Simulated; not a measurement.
**B2SbAs (ordered alloy on zincblende lattice): optics inputs, tried as typed**

Aim: run 3 optics inputs for B2SbAs (ordered alloy on zincblende lattice) as typed, and read from each log whether it ends well.

Method: plane waves, PAW; the settings change from run to run, as each input shows.

1 further run of the same task is left out (it didn't finish). Runs told in other sessions of the task aren't counted.

## (1) The structure to begin with

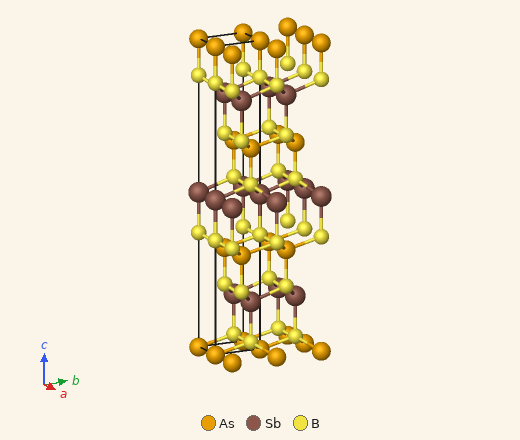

The starting structure, seen slightly off an axis (arsenic amber, antimony brown, boron yellow). 2×2×1 cells are drawn. Atoms on the faces are drawn again on the opposite ones. The cell drawn here is the conventional one.

Structure file:

```cif
data_structure
_symmetry_space_group_name_H-M 'P 1'
_symmetry_Int_Tables_number 1
_cell_length_a 6.1638
_cell_length_b 6.1638
_cell_length_c 6.1638
_cell_angle_alpha 33.521
_cell_angle_beta 33.521
_cell_angle_gamma 33.521
_cell_volume 63.61
loop_
_atom_site_label
_atom_site_type_symbol
_atom_site_fract_x
_atom_site_fract_y
_atom_site_fract_z
_atom_site_occupancy
As1 As 0.00133 0.00133 0.00133 1
Sb1 Sb 0.49926 0.49926 0.49926 1
B1 B 0.62999 0.62999 0.62999 1
B2 B 0.11942 0.11942 0.11942 1
```

The cell was relaxed beforehand with r2SCAN; those runs aren't shown. No run includes spin-orbit coupling, which matters for Sb.

For scale, an earlier run with the standard settings (PBE, 6×6×6, gaussian width 0.1 eV, scissors 0 eV) gave ε∞ 11.15 (xx, yy), 11.12 (zz); tallest peak of ε₂: 37.9 at 5.05 eV.

## (2) Try 1

input.yaml

```yaml
crystal:
  lattice:
    - [1.7774494909, 1.026210942, 5.8120721117]
    - [-1.7774494909, 1.026210942, 5.8120721117]
    - [0.0, -2.052421884, 5.8120721117]
  atoms:
    - { symbol: As, position: [0.001327493, 0.001327493, 0.001327493] }
    - { symbol: Sb, position: [0.4992616356, 0.4992616356, 0.4992616356] }
    - { symbol: B, position: [0.6299940887, 0.6299940887, 0.6299940887] }
    - { symbol: B, position: [0.1194167828, 0.1194167828, 0.1194167828] }
kpoints:
  mp_grid: { grid: [4, 4, 4] }
hamiltonian:
  xc: pbesol
scf:
  occupations: { method: fixed }
output:
  optics:
    e_range: [0.5, 6]
    de: 40
    sigma: 0.03
    scissors: 0
    scheme: fermi_dirac
    bands: { spectra_wanted_up_to: 6 }
  write_density: true
  write_potential: true
  elf: true
  volumetric_format: npy
```

Launch:

```console
> dft run input.yaml --threads 4 --pin off --max-ram 3686MiB --backend cpu --events-out ev --progress --plain --runs-dir out
```

The log of the run (excerpt; [...] marks lines left out):

```text
Warning: RAYON_NUM_THREADS=4 ignored (pool sized by the plan → 4); use --threads N
[...]
Pseudopotentials: kind: paw
Pseudopotential: As, paw, valence charge 15, recommended cutoff 420 eV (normal), As.paw
Pseudopotential: Sb, paw, valence charge 15, recommended cutoff 420 eV (normal), Sb.paw
Pseudopotential: B, paw, valence charge 3, recommended cutoff 420 eV (normal), B.paw
Functional definition: PBEsol
[...]
Crystal: 4 atoms, lattice volume = 63.609 Å³
Basis set: ecut = 420 eV, 1219 PW (Γ), FFT grids on a1−a2, a2, −a2+a3
Bands: 22, of which v1, the nominal top of the filled ones, is band 18 counted from 1 (17 counted from 0)
Symmetry: 6 space group operations
Space group: R3m (ITA 160), of the structure as read, at distance tolerance 4.0e-5 Å
k-points: 13 of 64 (time reversal used)
[...]
SCF iter   1: F=—  HF=-11525.356310 eV  |F-HF|=—  |Δ(HF+E_count)|=         —  Δρ=5.45e-3  dr2=3.33e-2  ethr=1.77e-3  ⟨swp⟩=5.0  Hψ=1170  notcnv=0  defer=22
[...]
SCF iter  10: F=-11525.345220 eV  HF=-11525.345220 eV  |F-HF|=3.64e-12  |Δ(HF+E_count)|=  1.98e-10  Δρ=1.18e-7  dr2=4.87e-12  ethr=1.00e-12  ⟨swp⟩=3.3  Hψ=1143  notcnv=0
[...]
NSCF: frozen V_eff on 13 k-points
[...]
NSCF: frozen V_eff on 1 k-points
NSCF: frozen V_eff on 1 k-points
NSCF: frozen V_eff on 1 k-points
SCF converged after 10 iterations
Free energy (F): -11525.345220 eV
[...]
E sigma→0 (E₀):  -11525.345220 eV
Fermi energy:    10.840126 eV
[...]
--- Band table (eV; the first three rows and the last of 13) ---
  k-point 0: bands = ["-25.4475", "-25.4429", "-25.4429", "-25.4293", "-25.4293", "-18.3157", "-18.3127", "-18.3127", "-18.2580", "-18.2580", "-3.9022", "-1.0547", "2.2878", "8.7396", "8.7396", "10.5287", "10.8401", "10.8401", "12.1967", "13.6171", "13.6171", "13.6833"]
[...]
```

Wall time 11 s (4 threads of Arm Neoverse V1, shared host); peak memory 0.6 GiB.

Diagnosis: The run ended without an error, but left no usable result. The energy step is wider than the whole range. To mend it, take a step of about 0.05 eV.

## (3) Try 2

Changes to input.yaml since step 2:

```diff
@@ -11,5 +11,5 @@
 kpoints:
-  mp_grid: { grid: [4, 4, 4] }
+  mp_grid: { grid: [6, 6, 6] }
 hamiltonian:
-  xc: pbesol
+  xc: lda
 scf:
@@ -18,11 +18,7 @@
   optics:
-    e_range: [0.5, 6]
+    e_range: [2, 15]
     de: 40
     sigma: 0.03
-    scissors: 0
+    scissors: 0.6
     scheme: fermi_dirac
-    bands: { spectra_wanted_up_to: 6 }
-  write_density: true
-  write_potential: true
-  elf: true
-  volumetric_format: npy
+    bands: auto
```

Launch:

```console
> dft run input.yaml --threads 4 --pin off --max-ram 3686MiB --backend cpu --events-out ev --progress --plain --runs-dir out
```

The log of the run (excerpt; [...] marks lines left out):

```text
Warning: RAYON_NUM_THREADS=4 ignored (pool sized by the plan → 4); use --threads N
[...]
[... 4 set-up lines as earlier in the session ...]
Functional definition: SPW92
[...]
Crystal: 4 atoms, lattice volume = 63.609 Å³
Basis set: ecut = 420 eV, 1219 PW (Γ), FFT grids on a1−a3, a2−a3, a3
Bands: 22, of which v1, the nominal top of the filled ones, is band 18 counted from 1 (17 counted from 0)
[... 2 set-up lines as earlier in the session ...]
k-points: 32 of 216 (time reversal used)
[...]
SCF iter   1: F=—  HF=-11408.075922 eV  |F-HF|=—  |Δ(HF+E_count)|=         —  Δρ=8.27e-3  dr2=5.18e-2  ethr=1.77e-3  ⟨swp⟩=5.0  Hψ=2965  notcnv=0  defer=59
[...]
SCF iter  11: F=-11408.059037 eV  HF=-11408.059037 eV  |F-HF|=7.28e-12  |Δ(HF+E_count)|=  3.64e-12  Δρ=5.74e-8  dr2=3.38e-12  ethr=1.00e-12  ⟨swp⟩=4.2  Hψ=2243  notcnv=0
[...]
NSCF: frozen V_eff on 32 k-points
[...]
NSCF: frozen V_eff on 1 k-points
NSCF: frozen V_eff on 1 k-points
NSCF: frozen V_eff on 1 k-points
SCF converged after 11 iterations
Free energy (F): -11408.059037 eV
[...]
E sigma→0 (E₀):  -11408.059037 eV
Fermi energy:    10.635054 eV
[...]
--- Band table (eV; the first three rows and the last of 32) ---
  k-point 0: bands = ["-25.7427", "-25.7427", "-25.7413", "-25.7251", "-25.7251", "-18.4600", "-18.4599", "-18.4599", "-18.4028", "-18.4028", "-4.0696", "-1.2454", "2.1500", "8.5433", "8.5433", "10.3191", "10.6351", "10.6351", "12.0138", "13.4195", "13.4195", "13.4922"]
[...]
```

Run time: 66 s. Hardware: 4 threads of Arm Neoverse V1, shared host; peak memory 0.92 GiB.

**Diagnosis.** The run ended without an error, but left no usable result. The energy step is wider than the whole range. To mend it, take a step of about 0.05 eV.

## (4) Try 3

Changes to input.yaml since step 3:

```diff
@@ -11,5 +11,5 @@
 kpoints:
-  mp_grid: { grid: [6, 6, 6] }
+  mp_grid: { grid: [8, 8, 8] }
 hamiltonian:
-  xc: lda
+  xc: pbesol
 scf:
@@ -18,7 +18,8 @@
   optics:
-    e_range: [2, 15]
-    de: 40
-    sigma: 0.03
-    scissors: 0.6
+    e_range: [0.5, 6]
+    de: 0.05
+    sigma: 0.4
+    scissors: 1.5
     scheme: fermi_dirac
     bands: auto
+    kdotp_interpolation: "off"
```

Launch:

```console
> dft run input.yaml --threads 4 --pin off --max-ram 3686MiB --backend cpu --events-out ev --progress --plain --runs-dir out
```

The log of the run (excerpt; [...] marks lines left out):

```text
Warning: RAYON_NUM_THREADS=4 ignored (pool sized by the plan → 4); use --threads N
[...]
[... 5 set-up lines as earlier in the session ...]
[...]
Crystal: 4 atoms, lattice volume = 63.609 Å³
Basis set: ecut = 420 eV, 1219 PW (Γ), FFT grids on a1−a3, a2−a3, a3
Bands: 22, of which v1, the nominal top of the filled ones, is band 18 counted from 1 (17 counted from 0)
[... 2 set-up lines as earlier in the session ...]
k-points: 65 of 512 (time reversal used)
[...]
SCF iter   1: F=—  HF=-11525.536202 eV  |F-HF|=—  |Δ(HF+E_count)|=         —  Δρ=5.92e-3  dr2=4.15e-2  ethr=1.77e-3  ⟨swp⟩=5.0  Hψ=5855  notcnv=0  defer=118
[...]
SCF iter  10: F=-11525.522413 eV  HF=-11525.522413 eV  |F-HF|=7.28e-12  |Δ(HF+E_count)|=  2.96e-10  Δρ=1.42e-7  dr2=6.41e-12  ethr=1.00e-12  ⟨swp⟩=3.3  Hψ=5497  notcnv=0
[...]
NSCF: frozen V_eff on 65 k-points
NSCF: frozen V_eff on 1 k-points
NSCF: frozen V_eff on 1 k-points
NSCF: frozen V_eff on 1 k-points
SCF converged after 10 iterations
Free energy (F): -11525.522413 eV
[...]
E sigma→0 (E₀):  -11525.522413 eV
Fermi energy:    10.821853 eV
[...]
--- Band table (eV; the first three rows and the last of 65) ---
  k-point 0: bands = ["-25.4790", "-25.4790", "-25.4768", "-25.4609", "-25.4609", "-18.3164", "-18.3164", "-18.3156", "-18.2596", "-18.2596", "-3.9187", "-1.0621", "2.2672", "8.7168", "8.7168", "10.5054", "10.8219", "10.8219", "12.1821", "13.6023", "13.6023", "13.6731"]
[...]
```

Wall time 22 s (4 threads of Arm Neoverse V1, shared host); peak memory 0.62 GiB.

From the head of optics.tsv:

```
# eps_inf(xx yy zz) = 9.400850 9.400850 9.055721
# eps_inf_bands = all
# eps_inf_summed_bands(xx yy zz) = 9.381570 9.381570 9.036271
# eps_inf_completed(xx yy zz) = 9.400850 9.400850 9.055721
# eps_inf_relative_error = 0.0428
# f_sum_n_eff(xx yy zz) = 28.040336 28.040336 27.846176 of n_electrons = 36.000000
# n_bands = 82
# n_bands_set_by = photon_energy
# valid_up_to_ev = 44.083436
# least_direct_gap_ev = 1.360296e0 at k(fractional) = 0.000000 0.000000 0.000000, k_point = 0, channel = 0, bands = 17 18 (counted from 0)
```

The dielectric function from optics.tsv (yy equals xx), one row in 6:

```tsv
E (eV)	ε₂ xx	ε₂ zz	ε₁ xx	ε₁ zz
1.80	0.04	0.02	10.28	9.84
2.10	0.08	0.04	10.67	10.19
2.40	0.16	0.09	11.17	10.64
2.70	0.29	0.18	11.80	11.22
3.00	0.53	0.36	12.60	11.95
3.30	0.96	0.69	13.60	12.88
3.60	1.71	1.30	14.79	14.00
3.90	2.92	2.32	16.09	15.25
4.20	4.75	3.88	17.33	16.47
4.50	7.28	6.02	18.23	17.48
4.80	10.40	8.78	18.41	18.01
5.10	13.78	11.97	17.61	17.72
5.40	17.07	15.22	15.78	16.44
5.70	20.00	18.23	12.90	14.26
6.00	22.08	20.82	8.90	11.15
```

## (5) How the runs ended

| try | settings | ended | result | fault | time |
| --- | --- | --- | --- | --- | --- |
| 1 | PBEsol, 4×4×4, fermi-dirac width 0.03 eV, scissors 0 eV | ended, no usable result |  | the energy step is wider than the whole range | 11 s |
| 2 | LDA, 6×6×6, fermi-dirac width 0.03 eV, scissors 0.6 eV | ended, no usable result |  | the energy step is wider than the whole range | 66 s |
| 3 | PBEsol, 8×8×8, fermi-dirac width 0.4 eV, scissors 1.5 eV | converged | ε∞ 9.40 (xx, yy), 9.06 (zz); tallest peak of ε₂: no peak (range ends at 6.0 eV) |  | 22 s |

**Reading.** 2 ended, no usable result, 1 converged. These numbers test the settings; they aren't properties of the solid.
